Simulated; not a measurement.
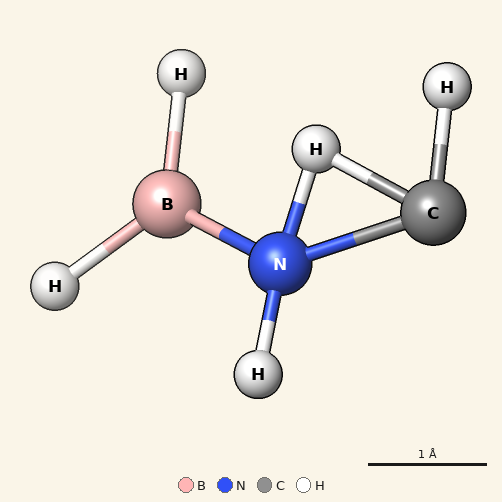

The picture shows the input geometry.

The calculation was set up as follows.

```yaml
crystal:
  periodic: [false, false, false]
  atoms:
    - {symbol: B, position_ang: [-0.628555, 0.863521, -0.642393]}
    - {symbol: N, position_ang: [-0.030990, 0.151570, 0.387037]}
    - {symbol: C, position_ang: [0.463057, -1.187482, 0.532146]}
    - {symbol: H, position_ang: [-0.711136, 0.388613, -1.753790]}
    - {symbol: H, position_ang: [-1.093515, 1.958630, -0.398858]}
    - {symbol: H, position_ang: [-0.036466, 0.627893, 1.278229]}
    - {symbol: H, position_ang: [0.294432, -0.426868, -0.387502]}
    - {symbol: H, position_ang: [0.608097, -1.629585, -0.461737]}
basis:
  gaussian: {orbitals: def2-SVPD}
total_charge: -1
hamiltonian: {xc: pbe, dispersion: d4}
relax: {f_tol: 0.03, max_steps: 250}
```

It was started with:

```sh
dft run in.yaml --threads 2 --pin off --events-out ev --progress --plain --max-ram 4352MiB
```

What the program printed (its end):

```
mean field -3277.23377961 eV, -120.4361200120 hartree, gradient 2.7e-5 eV, S^2 0.000000; 1 other end points of the search recorded, 0 dependent functions left out
the calculation of the forces begins
reference -3277.23382393 eV, -120.4361216405 hartree; 12, 12 occupied and 88, 88 virtual orbitals, 823 factors
Total energy: -3277.35772284 eV, -120.4406748416 hartree
Atom 0 at    -0.725527     1.111192    -0.659278 Å, force    -0.000995    -0.009010     0.005525 eV/Å
Atom 1 at    -0.190907     0.150362     0.217869 Å, force     0.005036     0.007069    -0.000186 eV/Å
Atom 2 at     0.784292    -0.901324     0.119440 Å, force    -0.000679    -0.000680    -0.001833 eV/Å
Atom 3 at    -0.442433     1.086786    -1.854256 Å, force     0.002784     0.002666    -0.004746 eV/Å
Atom 4 at    -1.443935     1.995821    -0.194619 Å, force    -0.002138    -0.001648     0.002421 eV/Å
Atom 5 at    -0.478029     0.285493     1.191225 Å, force    -0.001114     0.001089    -0.000277 eV/Å
Atom 6 at     0.925732    -1.180499    -0.948076 Å, force    -0.001151    -0.004805     0.005251 eV/Å
Atom 7 at     0.435731    -1.801538     0.680829 Å, force    -0.001743     0.005319    -0.006155 eV/Å
Dipole moment:    -0.305035    -0.107687     0.263708 e Å
```

Cost: the calculation behind this (8 atoms in its input) took 23 s of wall time on 2 threads of Arm Neoverse V2. The host was shared with other jobs. The program was a development build.
